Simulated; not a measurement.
# Ca on Ru(0001): change of the work function

How does Ca on the fcc site change the work function of Ru(0001) as the layer fills?

Method: plane-wave DFT, PBE, built-in PAW.

## Step 1: Set-up

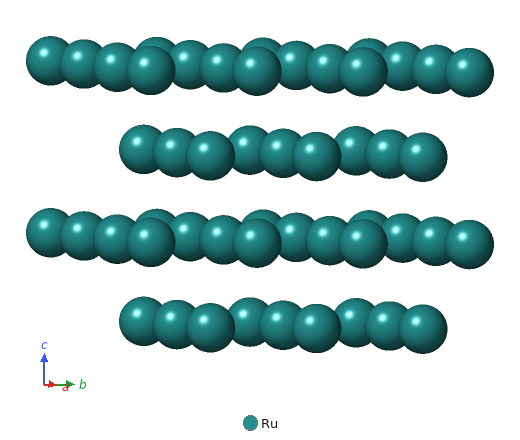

The cell as given, from the side, with the c axis up (ruthenium teal). 3×3×1 cells are drawn. Some periodic images of atoms are drawn too.

The cell holds 4 atoms: 4 Ru. Its edges and angles: a = 2.700 Å, b = 2.700 Å, c = 24.415 Å, α = 90.0°, β = 90.0°, γ = 60.0°. Vacuum lies along c.

## Step 2: The clean slab

The bare slab comes first, as the zero from which every change is counted. The two lowest layers are held at bulk places and the upper ones relax. The dipole correction removes the false field that a one-sided slab makes across the periodic vacuum, so each face gets a flat vacuum level of its own.

Input file input.yaml:

```yaml
crystal:
  lattice:
    - [2.7, 0.0, 0.0]
    - [1.35, 2.3382685902, 0.0]
    - [0.0, 0.0, 24.4152]
  atoms:
    - { symbol: Ru, position: [0.6666666667, 0.6666666667, 0.3686228251] }
    - { symbol: Ru, position: [0.0, 0.0, 0.4562076084] }
    - { symbol: Ru, position: [0.6666666667, 0.6666666667, 0.5437923916] }
    - { symbol: Ru, position: [0.0, 0.0, 0.6313771749] }
kpoints:
  mp_grid: { grid: [12, 12, 1] }
hamiltonian:
  xc: pbe
scf:
  occupations: { method: fermi_dirac, width: 0.1 }
  convergence: { dr2_threshold: 1.0e-08 }
efield:
  axis: 3
  dipole_correction: true
  ramp_position: 0.97
  ramp_width: 0.06
relax:
  f_tol: 0.02
  max_steps: 60
  constraints: [{ sites: [0, 1] }]
output:
  write_potential: true
  write_density: true
  volumetric_format: npy
```

Command:

```console
$ dft run input.yaml --threads 4 --pin off --max-ram 16384MiB --backend cpu --events-out ev --progress --plain --runs-dir out
```

Numbers of over 12 decimals in the logs are rounded to 6 here.

What it wrote:

```text
Engine: dft, aarch64-unknown-linux-gnu
Pseudopotentials: kind: paw
Pseudopotential: Ru, paw, valence charge 16, recommended cutoff 420 eV (normal), Ru.paw
Functional definition: PBE
  parameter kappa = 0.804
  parameter beta = 0.066725
  exchange = pbe_x(kappa = kappa, mu = beta*pi^2/3)
  correlation = pbe_c(beta = beta)
Crystal: 4 atoms, lattice volume = 154.141 Å³
Basis set: ecut = 420 eV, 3063 PW (Γ), exchange–correlation on 40×40×360 points (8 copies of the dense FFT grid, shifted against one another)
Bands: 39, of which v1, the nominal top of the filled ones, is band 32 counted from 1 (31 counted from 0)
Symmetry: 6 space group operations
k-points: 19 of 144 (time reversal used)
Non-local potential: Ru, projectors of the file, l = 0: 3, l = 1: 2, l = 2: 2, l = 3: 1
PAW form: soft (Blöchl's): semilocal exchange-correlation on the pseudo side does not see the compensation charge
PAW one-centre angular grid: Ru, 590 points (default); XC on 64 Gauss nodes
Initial density: superposition of atomic densities (neutral atoms: chi_scale 0, normalization atom), corrected by the library's trained network
Initial wavefunctions: pseudopotential atomic-orbital guess
Functional: x = pbe(κ = 0.804, μ = 0.219515), c = pbe(β = 0.066725)
SCF iter   1: F=—  HF=-23512.726011 eV  |F-HF|=—  |Δ(HF+E_count)|=         —  Δρ=8.02e-3  dr2=4.20e-1  ethr=1.77e-3  p=0.000 e·Å  D=2.55e-14 V/Å  ΔV_dip=-0.00 eV  dr2_dipole=4.18e-8  V_vac-E_F(+/−)=4.75/4.75 eV  ⟨swp⟩=7.4  Hψ=3258  notcnv=0
efield: sawtooth ramp at fractional position 0.9700 (set: `efield.ramp_position`, or a place that a band, a saddle search or an elastic batch's reference lends), width 0.0600; the density the first Hamiltonian is built on has a dipole p = 0.000 e·Å; the dipole correction subtracts the counter field D = 2.55e-14 V/Å, which shifts the + side's vacuum level by -0.00 eV against the − side's; the planar-averaged density in the ramp window peaks in size at 5.1e-6 e/Å³
preconditioner: auto → LDOS  [metal: Δε(μ)=0.040 eV  Ē_g=4.722 eV  σ=0.100 eV  W_gap=0.10  n_scr=18 (ndim 8)  ℏωp=16.9 eV  f_vac=0.584  D(μ)=4.50/eV (n_scr^D=16)  β→1.0]
SCF iter   2: F=—  HF=-23512.720745 eV  |F-HF|=—  |Δ(HF+E_count)|=   5.27e-3  Δρ=3.31e-3  dr2=3.80e-2  ethr=6.57e-4  p=-0.000 e·Å  D=-1.91e-5 V/Å  ΔV_dip=0.00 eV  dr2_dipole=4.73e-7  V_vac-E_F(+/−)=5.00/5.00 eV  ⟨swp⟩=1.5  Hψ=919  notcnv=0
SCF iter   3: F=—  HF=-23512.717886 eV  |F-HF|=—  |Δ(HF+E_count)|=   2.86e-3  Δρ=6.79e-4  dr2=8.55e-4  ethr=5.94e-5  p=-0.000 e·Å  D=-7.45e-6 V/Å  ΔV_dip=0.00 eV  dr2_dipole=3.12e-7  V_vac-E_F(+/−)=5.05/5.05 eV  ⟨swp⟩=2.0  Hψ=932  notcnv=0
SCF iter   4: F=—  HF=-23512.717814 eV  |F-HF|=—  |Δ(HF+E_count)|=   7.16e-5  Δρ=1.58e-4  dr2=1.09e-4  ethr=1.34e-6  p=-0.000 e·Å  D=-6.72e-6 V/Å  ΔV_dip=0.00 eV  dr2_dipole=3.71e-8  V_vac-E_F(+/−)=5.07/5.07 eV  ⟨swp⟩=2.1  Hψ=1171  notcnv=0
SCF iter   5: F=—  HF=-23512.717807 eV  |F-HF|=—  |Δ(HF+E_count)|=   7.22e-6  Δρ=5.25e-5  dr2=8.28e-6  ethr=1.71e-7  p=0.000 e·Å  D=1.09e-6 V/Å  ΔV_dip=-0.00 eV  dr2_dipole=6.52e-10  V_vac-E_F(+/−)=5.08/5.08 eV  ⟨swp⟩=2.2  Hψ=1114  notcnv=0
SCF iter   6: F=—  HF=-23512.717808 eV  |F-HF|=—  |Δ(HF+E_count)|=   7.84e-7  Δρ=2.85e-5  dr2=1.76e-6  ethr=1.29e-8  p=-0.000 e·Å  D=-2.98e-6 V/Å  ΔV_dip=0.00 eV  dr2_dipole=1.16e-11  V_vac-E_F(+/−)=5.09/5.09 eV  ⟨swp⟩=3.0  Hψ=1433  notcnv=0
SCF iter   7: F=—  HF=-23512.717807 eV  |F-HF|=—  |Δ(HF+E_count)|=   1.27e-7  Δρ=8.99e-6  dr2=2.28e-7  ethr=2.75e-9  p=0.000 e·Å  D=5.84e-8 V/Å  ΔV_dip=-0.00 eV  dr2_dipole=4.45e-11  V_vac-E_F(+/−)=5.09/5.09 eV  ⟨swp⟩=2.5  Hψ=1217  notcnv=0
SCF iter   8: F=—  HF=-23512.717808 eV  |F-HF|=—  |Δ(HF+E_count)|=   1.93e-7  Δρ=3.54e-6  dr2=2.81e-8  ethr=3.56e-10  p=-0.000 e·Å  D=-1.02e-7 V/Å  ΔV_dip=0.00 eV  dr2_dipole=1.70e-14  V_vac-E_F(+/−)=5.09/5.09 eV  ⟨swp⟩=2.8  Hψ=1346  notcnv=0
SCF iter   9: F=-23512.717808 eV  HF=-23512.717808 eV  |F-HF|=1.65e-9  |Δ(HF+E_count)|=   2.22e-8  Δρ=1.12e-6  dr2=1.93e-9  ethr=1.56e-11  p=-0.000 e·Å  D=-1.49e-7 V/Å  ΔV_dip=0.00 eV  dr2_dipole=2.06e-13  V_vac-E_F(+/−)=5.09/5.09 eV  ⟨swp⟩=10.6  Hψ=5507  notcnv=0
SCF 1 converged in 9 iterations: F = -23512.717808 eV  dr2 = 1.93e-9
  greatest PAW one-centre occupation: 0.998 electrons in one spin orbital (limit 2), on the Ru atom at site 3 (counted from 0), in its partial waves of l = 0
relax step   1: F+E_penalty+E_count = -23512.71780769 eV  Δ(F+E_penalty+E_count) = +0.000e0 eV  max|allowed force component| = 5.365e-1 eV/Å  Δτ_max = 0.0000 Å  (9 SCF iters, accepted)
Initial density: handed on by an earlier stage of this run
Initial wavefunctions: those handed on with the density
iter 1 solved again at ethr=2.79e-4 eV; its pass at ethr=3.10e-3 eV (dr2=1.79e-1 eV) is discarded
SCF iter   1: F=—  HF=-23512.732681 eV  |F-HF|=—  |Δ(HF+E_count)|=         —  Δρ=4.18e-3  dr2=1.61e-1  ethr=2.79e-4  p=-0.000 e·Å  D=-3.92e-8 V/Å  ΔV_dip=0.00 eV  dr2_dipole=5.05e-2  V_vac-E_F(+/−)=5.08/5.08 eV  ⟨swp⟩=1.4  Hψ=2246  notcnv=0
efield: sawtooth ramp at fractional position 0.9700 (set: `efield.ramp_position`, or a place that a band, a saddle search or an elastic batch's reference lends), width 0.0600; the density the first Hamiltonian is built on has a dipole p = -0.000 e·Å; the dipole correction subtracts the counter field D = -3.92e-8 V/Å, which shifts the + side's vacuum level by +0.00 eV against the − side's; the planar-averaged density in the ramp window peaks in size at 1.2e-6 e/Å³
preconditioner: auto → LDOS  [metal: Δε(μ)=0.011 eV  Ē_g=4.777 eV  σ=0.100 eV  W_gap=0.03  n_scr=18 (ndim 8)  ℏωp=16.9 eV  f_vac=0.589  D(μ)=4.80/eV (n_scr^D=18)  β→1.0]
SCF iter   2: F=—  HF=-23512.729634 eV  |F-HF|=—  |Δ(HF+E_count)|=   3.05e-3  Δρ=1.47e-3  dr2=8.73e-3  ethr=2.51e-4  p=0.001 e·Å  D=1.54e-3 V/Å  ΔV_dip=-0.04 eV  dr2_dipole=1.08e-3  V_vac-E_F(+/−)=5.04/5.07 eV  ⟨swp⟩=1.8  Hψ=865  notcnv=0
SCF iter   3: F=—  HF=-23512.729688 eV  |F-HF|=—  |Δ(HF+E_count)|=   5.40e-5  Δρ=1.46e-3  dr2=8.06e-3  ethr=1.36e-5  p=0.002 e·Å  D=1.78e-3 V/Å  ΔV_dip=-0.04 eV  dr2_dipole=1.74e-4  V_vac-E_F(+/−)=5.04/5.08 eV  ⟨swp⟩=2.9  Hψ=1565  notcnv=0
SCF iter   4: F=—  HF=-23512.727755 eV  |F-HF|=—  |Δ(HF+E_count)|=   1.93e-3  Δρ=1.69e-4  dr2=7.46e-5  ethr=1.26e-5  p=0.001 e·Å  D=1.75e-3 V/Å  ΔV_dip=-0.04 eV  dr2_dipole=2.30e-6  V_vac-E_F(+/−)=5.03/5.07 eV  ⟨swp⟩=2.4  Hψ=1137  notcnv=0
SCF iter   5: F=—  HF=-23512.727757 eV  |F-HF|=—  |Δ(HF+E_count)|=   2.03e-6  Δρ=6.38e-5  dr2=1.06e-5  ethr=1.17e-7  p=0.001 e·Å  D=1.73e-3 V/Å  ΔV_dip=-0.04 eV  dr2_dipole=2.00e-7  V_vac-E_F(+/−)=5.03/5.07 eV  ⟨swp⟩=3.2  Hψ=1576  notcnv=0
SCF iter   6: F=—  HF=-23512.727763 eV  |F-HF|=—  |Δ(HF+E_count)|=   5.90e-6  Δρ=2.64e-5  dr2=1.28e-6  ethr=1.66e-8  p=0.001 e·Å  D=1.75e-3 V/Å  ΔV_dip=-0.04 eV  dr2_dipole=6.23e-9  V_vac-E_F(+/−)=5.03/5.07 eV  ⟨swp⟩=2.3  Hψ=1096  notcnv=0
SCF iter   7: F=—  HF=-23512.727764 eV  |F-HF|=—  |Δ(HF+E_count)|=   6.93e-7  Δρ=6.73e-6  dr2=1.28e-7  ethr=2.01e-9  p=0.002 e·Å  D=1.77e-3 V/Å  ΔV_dip=-0.04 eV  dr2_dipole=1.80e-8  V_vac-E_F(+/−)=5.03/5.07 eV  ⟨swp⟩=3.2  Hψ=1481  notcnv=0
SCF iter   8: F=—  HF=-23512.727764 eV  |F-HF|=—  |Δ(HF+E_count)|=   1.54e-7  Δρ=2.57e-6  dr2=1.73e-8  ethr=2.01e-10  p=0.002 e·Å  D=1.76e-3 V/Å  ΔV_dip=-0.04 eV  dr2_dipole=5.74e-11  V_vac-E_F(+/−)=5.03/5.07 eV  ⟨swp⟩=2.6  Hψ=1265  notcnv=0
SCF iter   9: F=-23512.727764 eV  HF=-23512.727764 eV  |F-HF|=1.10e-8  |Δ(HF+E_count)|=   8.54e-8  Δρ=8.42e-7  dr2=1.45e-9  ethr=1.56e-11  p=0.002 e·Å  D=1.77e-3 V/Å  ΔV_dip=-0.04 eV  dr2_dipole=8.76e-11  V_vac-E_F(+/−)=5.03/5.07 eV  ⟨swp⟩=10.9  Hψ=5451  notcnv=0
SCF 2 converged in 9 iterations: F = -23512.727764 eV  dr2 = 1.45e-9
relax step   2: F+E_penalty+E_count = -23512.72776402 eV  Δ(F+E_penalty+E_count) = -9.956e-3 eV  max|allowed force component| = 2.640e-1 eV/Å  Δτ_max = 0.0631 Å  (9 SCF iters, accepted)
SCF iter   1: F=—  HF=-23512.732127 eV  |F-HF|=—  |Δ(HF+E_count)|=         —  Δρ=2.15e-3  dr2=4.13e-2  ethr=5.39e-4  p=0.002 e·Å  D=1.77e-3 V/Å  ΔV_dip=-0.04 eV  dr2_dipole=1.13e-2  V_vac-E_F(+/−)=5.03/5.08 eV  ⟨swp⟩=2.5  Hψ=1222  notcnv=0
efield: sawtooth ramp at fractional position 0.9700 (set: `efield.ramp_position`, or a place that a band, a saddle search or an elastic batch's reference lends), width 0.0600; the density the first Hamiltonian is built on has a dipole p = 0.002 e·Å; the dipole correction subtracts the counter field D = 1.77e-3 V/Å, which shifts the + side's vacuum level by -0.04 eV against the − side's; the planar-averaged density in the ramp window peaks in size at 1.5e-6 e/Å³
preconditioner: auto → LDOS  [metal: Δε(μ)=0.014 eV  Ē_g=4.748 eV  σ=0.100 eV  W_gap=0.03  n_scr=18 (ndim 8)  ℏωp=16.9 eV  f_vac=0.586  D(μ)=4.73/eV (n_scr^D=18)  β→1.0]
SCF iter   2: F=—  HF=-23512.731430 eV  |F-HF|=—  |Δ(HF+E_count)|=   6.97e-4  Δρ=7.28e-4  dr2=2.45e-3  ethr=6.45e-5  p=0.001 e·Å  D=1.56e-3 V/Å  ΔV_dip=-0.04 eV  dr2_dipole=5.81e-4  V_vac-E_F(+/−)=5.04/5.08 eV  ⟨swp⟩=1.3  Hψ=911  notcnv=0
SCF iter   3: F=—  HF=-23512.731343 eV  |F-HF|=—  |Δ(HF+E_count)|=   8.72e-5  Δρ=6.75e-4  dr2=1.60e-3  ethr=3.83e-6  p=0.001 e·Å  D=1.09e-3 V/Å  ΔV_dip=-0.03 eV  dr2_dipole=1.21e-4  V_vac-E_F(+/−)=5.05/5.07 eV  ⟨swp⟩=3.1  Hψ=1548  notcnv=0
SCF iter   4: F=—  HF=-23512.731020 eV  |F-HF|=—  |Δ(HF+E_count)|=   3.23e-4  Δρ=9.48e-5  dr2=2.67e-5  ethr=2.50e-6  p=0.001 e·Å  D=1.20e-3 V/Å  ΔV_dip=-0.03 eV  dr2_dipole=7.96e-8  V_vac-E_F(+/−)=5.05/5.07 eV  ⟨swp⟩=2.0  Hψ=1076  notcnv=0
SCF iter   5: F=—  HF=-23512.731020 eV  |F-HF|=—  |Δ(HF+E_count)|=   6.03e-7  Δρ=2.91e-5  dr2=1.95e-6  ethr=4.17e-8  p=0.001 e·Å  D=1.21e-3 V/Å  ΔV_dip=-0.03 eV  dr2_dipole=2.55e-7  V_vac-E_F(+/−)=5.04/5.07 eV  ⟨swp⟩=3.1  Hψ=1467  notcnv=0
SCF iter   6: F=—  HF=-23512.731025 eV  |F-HF|=—  |Δ(HF+E_count)|=   4.88e-6  Δρ=1.06e-5  dr2=2.20e-7  ethr=3.05e-9  p=0.001 e·Å  D=1.21e-3 V/Å  ΔV_dip=-0.03 eV  dr2_dipole=2.08e-9  V_vac-E_F(+/−)=5.05/5.07 eV  ⟨swp⟩=2.2  Hψ=1072  notcnv=0
SCF iter   7: F=—  HF=-23512.731026 eV  |F-HF|=—  |Δ(HF+E_count)|=   3.04e-7  Δρ=3.59e-6  dr2=4.54e-8  ethr=3.44e-10  p=0.001 e·Å  D=1.20e-3 V/Å  ΔV_dip=-0.03 eV  dr2_dipole=5.43e-9  V_vac-E_F(+/−)=5.05/5.07 eV  ⟨swp⟩=2.9  Hψ=1360  notcnv=0
SCF iter   8: F=-23512.731026 eV  HF=-23512.731026 eV  |F-HF|=2.10e-8  |Δ(HF+E_count)|=   4.07e-8  Δρ=1.12e-6  dr2=4.97e-9  ethr=1.56e-11  p=0.001 e·Å  D=1.20e-3 V/Å  ΔV_dip=-0.03 eV  dr2_dipole=1.47e-10  V_vac-E_F(+/−)=5.05/5.08 eV  ⟨swp⟩=10.9  Hψ=5658  notcnv=0
SCF 3 converged in 8 iterations: F = -23512.731026 eV  dr2 = 4.97e-9
relax step   3: F+E_penalty+E_count = -23512.73102571 eV  Δ(F+E_penalty+E_count) = -3.262e-3 eV  max|allowed force component| = 1.726e-2 eV/Å  Δτ_max = 0.0292 Å  (8 SCF iters, accepted)
NSCF: frozen V_eff on 19 k-points
the band table was solved once a step of the walk had ended and its energy, with any forces and stress, was formed, with the checks that follow a solve (3207 applications of the Hamiltonian). They found nothing against the state; the energy, forces and stress were not computed again (output.eigenvalues in the input reference)
WARN: The input density's exchange-correlation potential varies sharply where the density is thin. Do not read a vacuum level from v_tot or v_xc, or from such a field of the output density. On a cell that repeats whose density bears no net charge and no dipole along the vacuum's axis use v_es (v_loc + v_h of the components); under efield.dipole_correction with no amplitude use v_es + v_field, which holds any external [...]
SCF converged after 8 iterations
Free energy (F): -23512.731026 eV
Harris-Foulkes:  -23512.731026 eV  (|F-HF|=2.10e-8)
Internal energy: -23512.573717 eV  (E = F + TS)
E sigma→0 (E₀):  -23512.652371 eV
Entropy (-TS):   -0.157309 eV (-39.327 meV/atom)
Fermi energy:    5.070094 eV
Dipole field:    D = 0.001218 V/Å  (p = 0.001038 e·Å, saw-weighted, corrected)
Work function:   Φ+ = 5.0457 eV   Φ− = 5.0754 eV
Levels:          The Fermi level and band energies are counted from a zero that moves with the ramp; work functions are not
--- Per-component energies (eV) ---
  E_band       = -1382.396250
  E_kinetic    = 2053.424202
  E_local      = -108450.119539  (includes V_loc(G=0)·N_el)
  E_nonlocal   = 1374.134429
  E_hartree    = 52740.331170
  E_xc         = -759.224491
  E_vxc        = -952.769082  (∫ρ·V_xc dr)
  E_paw        = -13843.557206  (= ΣΔE_a)
  E_vpaw       = -887.740778  (= ΣTr[D̂ρ^β])
  E_aug_tail   = -0.000773  (compensation charges beyond the density's cutoff)
  E_efield     = 0.000001  (sawtooth field / dipole correction)
  E_vefield    = 0.000284  (∫n·V_field dr)
  E_ewald      = 43372.438490
  E_smearing   = -0.157309  (= −TS)
  E_closure    = -0.000000  (closes the sum)
  Σ components = -23512.731026   (vs F -23512.731026, Δ=0.00e0)
--- Forces (eV/Å), atoms counted from 1 ---
  atom   1  Ru     0.00000000    -0.00000000     0.47191100
  atom   2  Ru    -0.00000000     0.00000000    -0.45864794
  atom   3  Ru    -0.00000000    -0.00000000    -0.01725956
  atom   4  Ru    -0.00000000    -0.00000000     0.00398370
  max |Σ_I F_I| component: 1.28e-5 eV/Å
--- Band table (eV; the first three rows and the last of 19) ---
  k-point 0: bands = [... 28 lower, 3.1032, 3.1032, 3.3035, 4.2564, 4.2564, 5.1708, 5.2356, 5.2356, ... 3 higher]
  k-point 1: bands = [... 28 lower, 3.1352, 3.2707, 3.3655, 4.0857, 4.2001, 4.6895, 4.9614, 5.1771, ... 3 higher]
  k-point 2: bands = [... 28 lower, 3.2004, 3.4733, 3.6256, 3.7607, 4.0789, 4.3168, 4.8058, 5.0858, ... 3 higher]
  k-point 18: bands = [... 28 lower, 3.0217, 3.8651, 4.4540, 5.7029, 5.7380, 5.7613, 6.1990, 6.2368, ... 3 higher]
--- Relaxed structure (3 steps of the walk, 3 accepted, 0 SCFs on fresh bases) ---
  F+E_penalty+E_count = -23512.73102571 eV   max|allowed force component| = 1.726e-2 eV/Å
  atoms:
    - { symbol: Ru, position: [0.666667, 0.666667, 0.3686228251] }
    - { symbol: Ru, position: [0.0, 0.0, 0.456208] }
    - { symbol: Ru, position: [0.666667, 0.666667, 0.544587] }
    - { symbol: Ru, position: [-1.39364845673726e-18, 0, 0.629989] }
```

It took 9.4 s on 4 threads of Arm Neoverse V1, shared host; peak memory 0.46 GiB; 35 s of CPU time.

Step by step:

```csv
step,energy less that of the first step (eV),largest force component (eV/Å)
1,0.0000,0.5365
2,-0.0100,0.2640
3,-0.0132,0.0173
```

The run keeps the 6 symmetry operations that it works with, so distortions that break them were not tested.

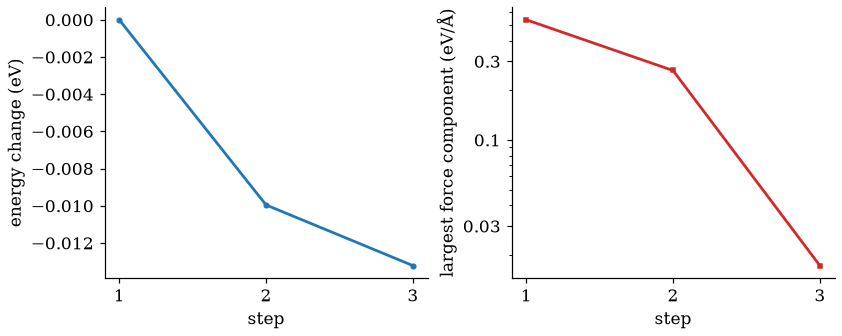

Energy and largest force along the relaxation.

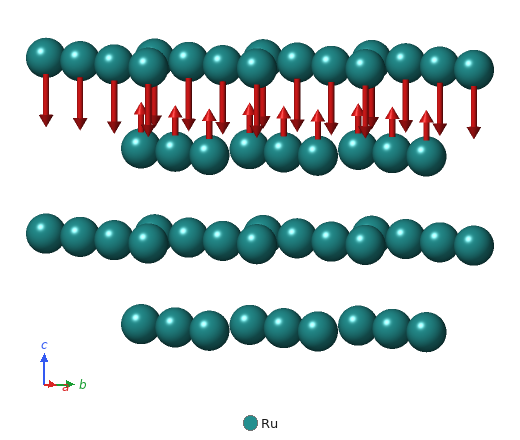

Displacements in the relaxation, exaggerated; the longest in the cell stands for 0.03 Å. 3×3×1 cells are drawn. Some periodic images of atoms are drawn too.

The atoms that moved most (Å):

| atom | dx | dy | dz | length |
| --- | --- | --- | --- | --- |
| Ru4 | 0.000 | 0.000 | -0.034 | 0.034 |
| Ru3 | 0.000 | 0.000 | 0.019 | 0.019 |

The relaxed structure:

```xyz
4
Lattice="2.7000 0.0000 0.0000 1.3500 2.3383 0.0000 0.0000 0.0000 24.4152" Properties=species:S:1:pos:R:3
Ru    2.7000    1.5588    9.0000
Ru    0.0000    0.0000   11.1384
Ru    2.7000    1.5588   13.2962
Ru    0.0000    0.0000   15.3813
```

This step gave:

| Item | Value |
| --- | --- |
| energy at zero smearing | -23512.6524 eV |
| work function, upper face | 5.046 eV |
| work function, lower face | 5.075 eV |
| dipole along the normal | 0.001038 e·Å |
| step between the vacuum levels | -0.02975 eV |

Running mean over 2.138 Å of the planar mean; the ramp of the sawtooth is left out. The electron's electrostatic potential energy less the Fermi level by z:

| z (Å) | electron's electrostatic potential energy less the Fermi level (eV) |
| --- | --- |
| 3 | 5.08 |
| 4 | 5.07 |
| 5 | 5.07 |
| 6 | 4.98 |
| 7 | 3.94 |
| 8 | -6.27 |
| 9 | -14.2 |
| 10 | -14.6 |
| 11 | -14.8 |
| 12 | -14.6 |
| 13 | -14.9 |
| 14 | -15.4 |
| 15 | -14.8 |
| 16 | -11.4 |
| 17 | 1.85 |
| 18 | 4.81 |
| 19 | 5.03 |
| 20 | 5.04 |
| 21 | 5.05 |

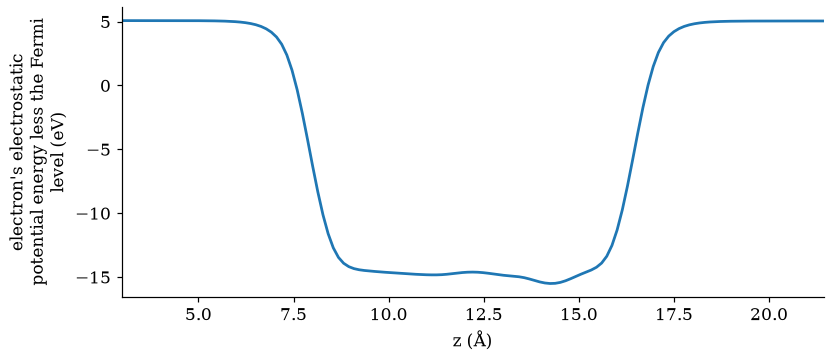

Electron's electrostatic potential energy less the Fermi level, plotted against z.

The relaxation took 3 steps and lowered the energy by 0.013 eV; the largest force on the free atoms ends at 0.017 eV/Å.

The work function of the upper face is 5.05 eV.

[end of part 1 of 4]

[Logs are printed without paths, hosts, clocks, repeated set-up lines and the standing remarks that a program may print on its own settings, such as how far it seeks lower states.]

[Hosts, paths, dates, database ids (printed as entryN), source tags and the programs' standing remarks are cut or masked in the printed files.]

[Maps of the electrostatic potential energy from the program leave out the sawtooth potential of an applied field or a dipole correction, so their vacuum need not be flat; planar profiles and work functions include it.]
